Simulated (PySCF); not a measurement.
C3H5ClF4Si

```yaml
atoms:
  - { symbol: C, position_ang: [1.7798, -0.3138, 0.7830] }
  - { symbol: Si, position_ang: [0.8361, 0.1123, -0.7948] }
  - { symbol: F, position_ang: [1.4767, 1.4682, -1.4087] }
  - { symbol: Cl, position_ang: [0.9439, -1.2849, -2.2200] }
  - { symbol: C, position_ang: [-0.9845, 0.6350, -0.5085] }
  - { symbol: C, position_ang: [-1.6698, -0.1928, 0.5380] }
  - { symbol: F, position_ang: [-1.1352, -0.0277, 1.7613] }
  - { symbol: F, position_ang: [-1.6091, -1.5119, 0.2846] }
  - { symbol: F, position_ang: [-2.9736, 0.1048, 0.6612] }
  - { symbol: H, position_ang: [1.4134, -1.2307, 1.2358] }
  - { symbol: H, position_ang: [2.8376, -0.4501, 0.5717] }
  - { symbol: H, position_ang: [1.6902, 0.4749, 1.5255] }
  - { symbol: H, position_ang: [-1.0389, 1.6745, -0.1856] }
  - { symbol: H, position_ang: [-1.5673, 0.5420, -1.4256] }
```

Geometry: GFN2-xTB.

These are results of PBE0/pcSseg-1, SCF density, gas phase, non-relativistic (PySCF), not measurements.

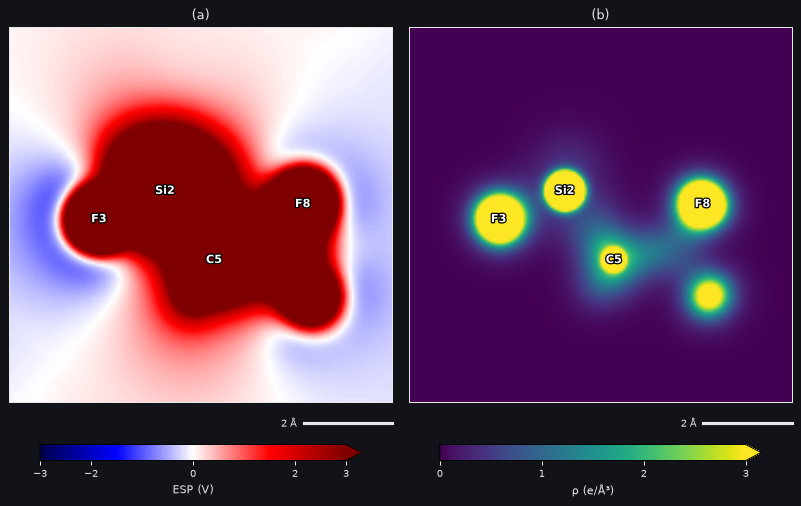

Figure 1. (a) molecular electrostatic potential; (b) total electron density on the plane of atoms F3, Si2 and C5.

> What do the fields say about this system?

Atoms in the plane: Si, F and C. Si–F (1.62 Å): ρ at the midpoint is about 1 e/Å³. C–Si (1.92 Å): the density is about 0.92 e/Å³ at the midpoint. In this plane, outside the dense part of the molecule, the potential is most negative (−0.9 V) near F3.

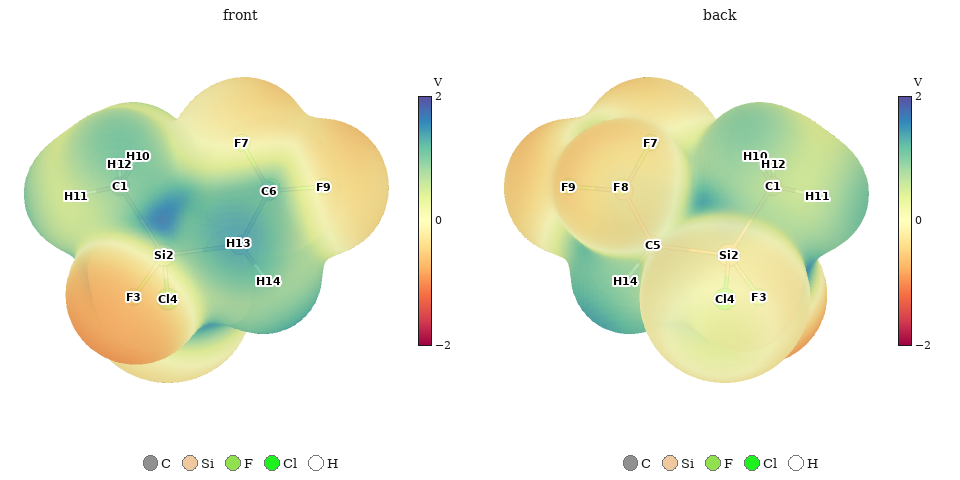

Figure 2. The electrostatic potential painted on the density surface at 0.002 e/bohr³, seen from the front and from behind; the colour scale runs from red (negative) to blue (positive).

> Which sites attract a positive test charge, and which a negative one?

A positive charge is drawn to the negative regions and a negative charge to the positive ones. The most negative region (about −0.9 V) lies over F3, the most positive (about +1.5 V) over Si2.

> What dipole moment does the calculation give?

Its dipole moment is 0.94 D.

The PBE0/pcSseg-1 NMR shielding run behind this (14 atoms in its input) needed 2.6 min of wall time on one thread of Intel Xeon at 2.5 GHz, with a peak memory of 0.84 GiB. The host was shared with other jobs, which can slow a run.
